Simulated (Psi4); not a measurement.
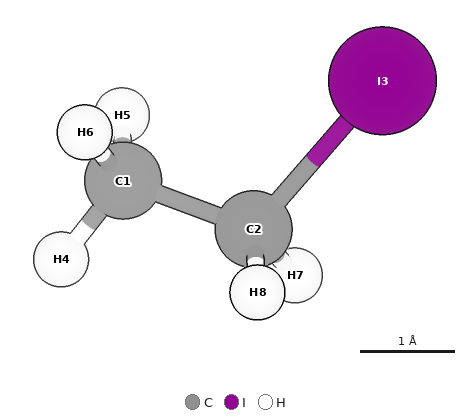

**Figure 1.** The input geometry (ball-and-stick view, seen at a tilt; atoms are numbered from 1 in the order of the input). Bond lengths as drawn: C–C 1.51 Å, C–H 1.09 to 1.10 Å and C–I 2.15 Å.

Property calculation of C₂H₅I

System: C₂H₅I, SMILES CCI.
Method: B3LYP/def2-TZVPD, RKS, core potentials def2 (Psi4 1.11).

The geometry comes from this level: PBE0-D4/def2-TZVP.

Input file (calc.inp)
```
memory 1600 MB

molecule geom {
  0 1
  C     -0.94522211     1.10016076    -0.56657769
  C      0.47743931    -1.19793518     0.32886904
  I      3.99765892    -0.21911374     2.10173450
  H     -2.71886236     0.50710801    -1.45321829
  H      0.14082239     2.16643872    -1.95701927
  H     -1.40187443     2.36272457     0.99775650
  H      0.99941946    -2.45823133    -1.20899008
  H     -0.54938118    -2.26115179     1.75748309
  units au
  symmetry c1
}

set basis def2-TZVPD
set reference rks
set puream true
set scf_type df
set dft_radial_points 99
set dft_spherical_points 590

e, wfn = energy("b3lyp", return_wfn=True)
oeprop(wfn, "DIPOLE", "QUADRUPOLE", "MULLIKEN_CHARGES", "LOWDIN_CHARGES", title="B3LYP")
print_variables()
```

Hardware: 1 thread of Intel Xeon @ 2.70GHz, 189 GiB of memory available, shared host.

Command:
```bash
psi4 -i calc.inp -o calc.out -n 1
```

What the program printed
```
Psi4 1.11 release

   => Loading Basis Set <=

    Name: DEF2-TZVPD
    Role: ORBITAL
    Keyword: BASIS

    !!!  WARNING: ECP capability is in beta. Please check occupations closely.  !!!

         ---------------------------------------------------------
                                   SCF
                              RKS Reference
                        1 Threads,   1525 MiB Core
         ---------------------------------------------------------

  ==> Geometry <==

    Molecular point group: c1
    Full point group: C1

    Geometry (in Bohr), charge = 0, multiplicity = 1:

       Center              X                  Y                   Z               Mass
    ------------   -----------------  -----------------  -----------------  -----------------
         C           -4.139645685911     1.283947970252    -2.246598121215    12.000000000000
         C           -2.716984265911    -1.014147969748    -1.351151391215    12.000000000000
         I            0.803235344089    -0.035326529748     0.421714068785   126.904471900000
         H           -5.913285935911     0.690895220252    -3.133238721215     1.007825032230
         H           -3.053601185911     2.350225930252    -3.637039701215     1.007825032230
         H           -4.596298005911     2.546511780252    -0.682263931215     1.007825032230
         H           -2.195004115911    -2.274444119748    -2.889010511215     1.007825032230
         H           -3.743804755911    -2.077364579748     0.077462658785     1.007825032230

  Running in c1 symmetry.

  Rotational constants: A =      0.98884  B =      0.09983  C =      0.09387 [cm^-1]
  Rotational constants: A =  29644.75953  B =   2992.94777  C =   2814.12634 [MHz]
  Nuclear repulsion =  121.359122360299111

  Charge       = 0
  Multiplicity = 1
  Electrons    = 42
  Nalpha       = 21
  Nbeta        = 21

  ==> Algorithm <==

  SCF Algorithm Type is DF.
  DIIS enabled.
  MOM disabled.
  Fractional occupation disabled.
  Guess Type is SAD.
  Energy threshold   = 1.00e-06
  Density threshold  = 1.00e-06
  Integral threshold = 1.00e-12

  ==> Primary Basis <==

  Basis Set: DEF2-TZVPD
    Blend: DEF2-TZVPD
    Number of shells: 70
    Number of basis functions: 178
    Number of Cartesian functions: 200
    Spherical Harmonics?: true
    Max angular momentum: 3

  Core potential: DEF2-TZVPD
    Number of shells: 4
    Number of ECP primitives: 29
    Number of ECP core electrons: 28
    Max angular momentum: 3

  ==> DFT Potential <==

   => LibXC <=

    Version 7.1.2

   => Composite Functional: B3LYP <=

    B3LYP Hyb-GGA Exchange-Correlation Functional

    Deriv               =              1
    GGA                 =           TRUE
    Meta                =          FALSE

    Exchange Hybrid     =           TRUE
    MP2 Hybrid          =          FALSE

   => Exchange Functionals <=

    0.0800   Slater exchange
    0.7200         Becke 88

   => Exact (HF) Exchange <=

    0.2000               HF

   => Correlation Functionals <=

    0.1900   Vosko, Wilk & Nusair (VWN5_RPA)
    0.8100   Lee, Yang & Parr

   => LibXC Density Thresholds  <==

    XC_HYB_GGA_XC_B3LYP:  1.00E-15

   => Molecular Quadrature <=

    Radial Scheme          =       TREUTLER
    Pruning Scheme         =           NONE
    Nuclear Scheme         =       TREUTLER

    Blocking Scheme        =         OCTREE
    BS radius alpha        =              1
    Pruning alpha          =              1
    Radial Points          =             99
    Spherical Points       =            590
    Total Points           =         445166
    Total Blocks           =           3196
    Max Points             =            256
    Max Functions          =            176
    Weights Tolerance      =       1.00E-15

   => Loading Basis Set <=

    Name: (DEF2-TZVPD AUX)
    Role: JKFIT
    Keyword: DF_BASIS_SCF

  ==> Integral Setup <==

  DFHelper Memory: AOs need 0.117 GiB; user supplied 0.117 GiB.
  SCF_SUBTYPE=INCORE selected. In-core MEM_DF algorithm will be used.
  Using in-core AOs.

  ==> MemDFJK: Density-Fitted J/K Matrices <==

    J tasked:                   Yes
    K tasked:                   Yes
    wK tasked:                   No
    Memory [MiB]:               119
    Algorithm:                 Core
    Schwarz Cutoff:           1E-12
    Mask sparsity (%):       0.9027
    Fitting Condition:        1E-10

   => Auxiliary Basis Set <=

  Basis Set: (DEF2-TZVPD AUX)
    Blend: DEF2-UNIVERSAL-JKFIT
    Number of shells: 126
    Number of basis functions: 458
    Number of Cartesian functions: 587
    Spherical Harmonics?: true
    Max angular momentum: 5

  Cached 50.0% of DFT collocation blocks in 0.980 [GiB].

  Minimum eigenvalue in the overlap matrix is 1.7216396657E-05.
  Reciprocal condition number of the overlap matrix is 1.4522600401E-06.
    Using symmetric orthogonalization.

  ==> Pre-Iterations <==

  SCF Guess: Superposition of Atomic Densities via on-the-fly atomic UHF (no occupation information).

   -------------------------
    Irrep   Nso     Nmo
   -------------------------
     A        178     178
   -------------------------
    Total     178     178
   -------------------------

  ==> Iterations <==

                           Total Energy        Delta E     RMS |[F,P]|

   @DF-RKS iter SAD:  -374.71106303639704   -3.74711e+02   0.00000e+00
   @DF-RKS iter   1:  -376.37423339103208   -1.66317e+00   6.68136e-03 ADIIS/DIIS
   @DF-RKS iter   2:  -376.13829943926913    2.35934e-01   7.85621e-03 ADIIS/DIIS
   @DF-RKS iter   3:  -377.05651730143677   -9.18218e-01   7.36946e-04 ADIIS/DIIS
   @DF-RKS iter   4:  -377.05601873081918    4.98571e-04   7.89910e-04 ADIIS/DIIS
   @DF-RKS iter   5:  -377.06370012365778   -7.68139e-03   9.97633e-05 DIIS
   @DF-RKS iter   6:  -377.06386426740170   -1.64144e-04   3.45734e-05 DIIS
   @DF-RKS iter   7:  -377.06388170976146   -1.74424e-05   4.49420e-06 DIIS
   @DF-RKS iter   8:  -377.06388193526800   -2.25507e-07   1.19933e-06 DIIS
   @DF-RKS iter   9:  -377.06388195375513   -1.84871e-08   3.74385e-07 DIIS
  Energy and wave function converged.

  ==> Post-Iterations <==

   Electrons on quadrature grid:
      Ntotal   =   41.9999978291 ; deviation = -2.171e-06

    Orbital Energies [Eh]
    ---------------------

    Doubly Occupied:

       1A    -10.223676     2A    -10.181288     3A     -6.833812
       4A     -4.857804     5A     -4.846744     6A     -4.846652
       7A     -1.905914     8A     -1.902324     9A     -1.902230
      10A     -1.892706    11A     -1.892706    12A     -0.796649
      13A     -0.691250    14A     -0.613983    15A     -0.476645
      16A     -0.443564    17A     -0.408346    18A     -0.378173
      19A     -0.333860    20A     -0.257429    21A     -0.256497

    Virtual:

      22A     -0.039767    23A      0.004560    24A      0.018625
      25A      0.021782    26A      0.025418    27A      0.052613
      28A      0.059503    29A      0.074059    30A      0.074928
      31A      0.078871    32A      0.107882    33A      0.111049
      34A      0.113344    35A      0.130772    36A      0.135666
      37A      0.145170    38A      0.153349    39A      0.167282
      40A      0.182296    41A      0.195772    42A      0.206256
      43A      0.220568    44A      0.236580    45A      0.239375
      46A      0.246436    47A      0.260392    48A      0.266050
      49A      0.271580    50A      0.276610    51A      0.283128
      52A      0.287800    53A      0.300566    54A      0.310817
      55A      0.319239    56A      0.328390    57A      0.330843
      58A      0.338530    59A      0.342702    60A      0.372447
      61A      0.378527    62A      0.387268    63A      0.402823
      64A      0.407766    65A      0.426373    66A      0.431430
      67A      0.443911    68A      0.452051    69A      0.459356
      70A      0.469919    71A      0.505870    72A      0.547118
      73A      0.559217    74A      0.583714    75A      0.594838
      76A      0.612691    77A      0.621228    78A      0.668201
      79A      0.680668    80A      0.681834    81A      0.684708
      82A      0.689096    83A      0.710263    84A      0.739771
      85A      0.751437    86A      0.814969    87A      0.827291
      88A      0.836876    89A      0.878162    90A      0.903391
      91A      0.922224    92A      0.928038    93A      0.947417
      94A      0.947716    95A      0.990972    96A      1.052047
      97A      1.063746    98A      1.161143    99A      1.179943
     100A      1.184913   101A      1.194991   102A      1.238344
     103A      1.279916   104A      1.294617   105A      1.394008
     106A      1.503794   107A      1.532001   108A      1.536181
     109A      1.599224   110A      1.607843   111A      1.612891
     112A      1.616909   113A      1.730704   114A      1.764054
     115A      1.777490   116A      1.784967   117A      1.808119
     118A      1.833127   119A      1.882029   120A      1.888504
     121A      1.973329   122A      1.987518   123A      2.045168
     124A      2.202767   125A      2.228096   126A      2.264373
     127A      2.361407   128A      2.437877   129A      2.442176
     130A      2.449575   131A      2.519056   132A      2.519096
     133A      2.571386   134A      2.647256   135A      2.657242
     136A      2.695392   137A      2.706881   138A      2.805798
     139A      2.908370   140A      2.989718   141A      3.003925
     142A      3.065097   143A      3.078529   144A      3.099591
     145A      3.115197   146A      3.128289   147A      3.143438
     148A      3.165725   149A      3.199585   150A      3.203276
     151A      3.262394   152A      3.328462   153A      3.400118
     154A      3.428184   155A      3.442536   156A      3.461992
     157A      3.515281   158A      3.552453   159A      3.610114
     160A      3.773351   161A      3.791769   162A      3.979014
     163A      3.989149   164A      4.029955   165A      4.310980
     166A      4.391123   167A      4.459226   168A      4.475712
     169A      4.532505   170A      4.690271   171A      4.871101
     172A     22.370469   173A     22.452431   174A     34.587346
     175A     34.631448   176A     34.877029   177A     42.938687
     178A    117.865726

    Final Occupation by Irrep:
              A
    DOCC [    21 ]
    NA   [    21 ]
    NB   [    21 ]

  @DF-RKS Final Energy:  -377.06388195375513

   => Energetics <=

    Nuclear Repulsion Energy =            121.3591223602991107
    One-Electron Energy =                -864.8278295182517468
    Two-Electron Energy =                 394.7983762005094945
    DFT Exchange-Correlation Energy =     -28.3935509963120118
    Empirical Dispersion Energy =           0.0000000000000000
    VV10 Nonlocal Energy =                  0.0000000000000000
    Total Energy =                       -377.0638819537551285

Computation Completed

Properties will be evaluated at   0.000000,   0.000000,   0.000000 [a0]

Properties computed using the SCF density matrix

 Multipole Moments:

 ------------------------------------------------------------------------------------
     Multipole            Electronic (a.u.)      Nuclear  (a.u.)        Total (a.u.)
 ------------------------------------------------------------------------------------

 L = 1.  Multiply by 2.5417464519 to convert [e a0] to [Debye]
 Dipole X            :         39.8622991          -40.5608901           -0.6985910
 Dipole Y            :         -2.0888198            1.9714610           -0.1173588
 Dipole Z            :         20.9507984          -21.3077356           -0.3569372
 Magnitude           :                                                    0.7932255

 ------------------------------------------------------------------------------------

	total time  =         37 seconds =       0.62 minutes

Properties will be evaluated at   0.000000,   0.000000,   0.000000 [a0]

Properties computed using the B3LYP density matrix

 Multipole Moments:

 ------------------------------------------------------------------------------------
     Multipole            Electronic (a.u.)      Nuclear  (a.u.)        Total (a.u.)
 ------------------------------------------------------------------------------------

 L = 1.  Multiply by 2.5417464519 to convert [e a0] to [Debye]
 Dipole X            :         39.8622991          -40.5608901           -0.6985910
 Dipole Y            :         -2.0888198            1.9714610           -0.1173588
 Dipole Z            :         20.9507984          -21.3077356           -0.3569372
 Magnitude           :                                                    0.7932255

 L = 2.  Multiply by 1.3450342976 to convert [e a0^2] to [Debye ang]
 Quadrupole XX       :       -275.5027213          247.4931981          -28.0095232
 Quadrupole XY       :         27.0251952          -26.2643606            0.7608345
 Quadrupole XZ       :       -123.7096725          125.1165333            1.4068608
 Quadrupole YY       :        -68.7518327           38.0674701          -30.6843626
 Quadrupole YZ       :         15.8874291          -15.4979513            0.3894778
 Quadrupole ZZ       :       -107.6383860           77.5460570          -30.0923290
 Traceless XX        :       -124.8717413          126.4576230            1.5858817
 Traceless YY        :         81.8791473          -82.9681050           -1.0889577
 Traceless ZZ        :         42.9925940          -43.4895180           -0.4969241

 ------------------------------------------------------------------------------------
  Mulliken Charges: (a.u.)
   Center  Symbol    Alpha    Beta     Spin     Total
       1     C     3.46073  3.46073  0.00000 -0.92145
       2     C     3.23151  3.23151  0.00000 -0.46303
       3     I    12.53649 12.53649  0.00000 -0.07297
       4     H     0.36377  0.36377  0.00000  0.27247
       5     H     0.35246  0.35246  0.00000  0.29508
       6     H     0.35246  0.35246  0.00000  0.29508
       7     H     0.35130  0.35130  0.00000  0.29740
       8     H     0.35129  0.35129  0.00000  0.29742

   Total alpha = 21.00000, Total beta = 21.00000, Total charge = -0.00000

  Lowdin Charges: (a.u.)
   Center  Symbol    Alpha    Beta     Spin     Total
       1     C     3.11735  3.11735  0.00000 -0.23470
       2     C     3.35496  3.35496  0.00000 -0.70992
       3     I    12.15734 12.15734  0.00000  0.68533
       4     H     0.46391  0.46391  0.00000  0.07219
       5     H     0.46851  0.46851  0.00000  0.06297
       6     H     0.46851  0.46851  0.00000  0.06297
       7     H     0.48471  0.48471  0.00000  0.03058
       8     H     0.48471  0.48471  0.00000  0.03058

  Total alpha = 21.00000, Total beta = 21.00000, Total charge =  0.00000

  Variable Map:
  ----------------------------------------------------------------------------
  "CURRENT ENERGY"              =>    -377.063881953755
  "CURRENT REFERENCE ENERGY"    =>    -377.063881953755
  "DD SOLVATION ENERGY"         =>       0.000000000000
  "DFT FUNCTIONAL TOTAL ENERGY" =>    -377.063881953755
  "DFT TOTAL ENERGY"            =>    -377.063881953755
  "DFT VV10 ENERGY"             =>       0.000000000000
  "DFT XC ENERGY"               =>     -28.393550996312
  "GRID ELECTRONS ALPHA"        =>      20.999998914565
  "GRID ELECTRONS BETA"         =>      20.999998914565
  "GRID ELECTRONS TOTAL"        =>      41.999997829130
  "NUCLEAR REPULSION ENERGY"    =>     121.359122360299
  "ONE-ELECTRON ENERGY"         =>    -864.827829518252
  "PCM POLARIZATION ENERGY"     =>       0.000000000000
  "PE ENERGY"                   =>       0.000000000000
  "SCF ITERATION ENERGY"        =>    -377.063881953755
  "SCF ITERATIONS"              =>       9.000000000000
  "SCF TOTAL ENERGY"            =>    -377.063881953755
  "TWO-ELECTRON ENERGY"         =>     394.798376200509
  "XC GRID RADIAL POINTS"       =>      99.000000000000
  "XC GRID SPHERICAL POINTS"    =>     590.000000000000
  "XC GRID TOTAL POINTS"        =>  445166.000000000000

  Array Variable Map:
  ----------------------------------------------------------------------------
  "B3LYP DIPOLE"                =>      -0.698591036618 ... -0.356937192348 1 by 3
  "B3LYP QUADRUPOLE"            =>     -28.009523196862 ... -30.092329003897 1 by 6
  "CURRENT DIPOLE"              =>      -0.698591036618 ... -0.356937192348 1 by 3
  "SCF DIPOLE"                  =>      -0.698591036618 ... -0.356937192348 1 by 3
  "SCF TOTAL ENERGIES"          =>    -374.711063036397 ... -377.063881953755 1 by 10

    Psi4 run time: 0:00:37.50
```

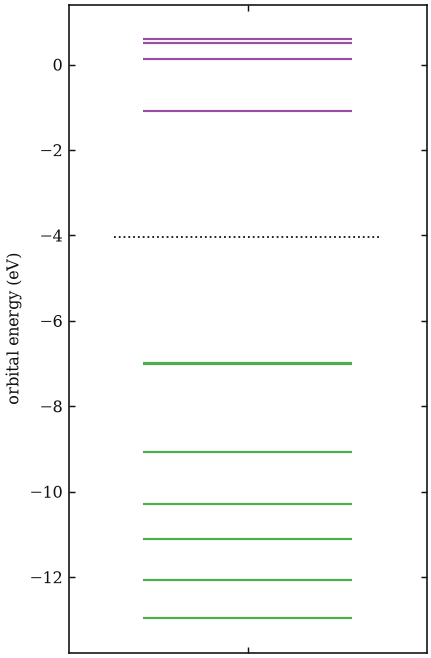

**Figure 2.** Orbital energies near the frontier; the dotted line parts filled from empty levels, and levels within 0.02 eV of each other stand side by side. Highest filled −6.98 eV, lowest empty −1.08 eV, 5.90 eV apart.

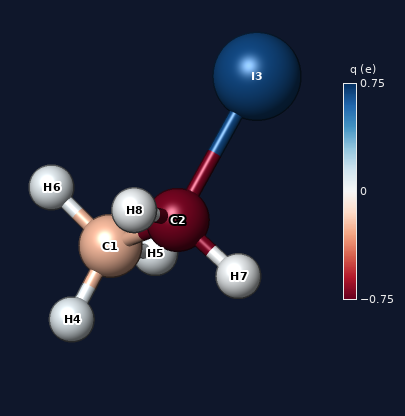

**Figure 3.** Löwdin charges, as the colour of each atom (ball-and-stick view, seen at a tilt; atoms are numbered from 1 in the order of the input). By element: C −0.71 to −0.23, I +0.69 and H +0.03 to +0.07 e.

Key numbers

```tsv
quantity	value
outcome	converged
total energy	−377.063882 hartree
basis functions	178
HOMO	−6.98 eV
LUMO	−1.08 eV
dipole moment	2.02 D
wall time	39 s
peak memory	1.4 GiB
```
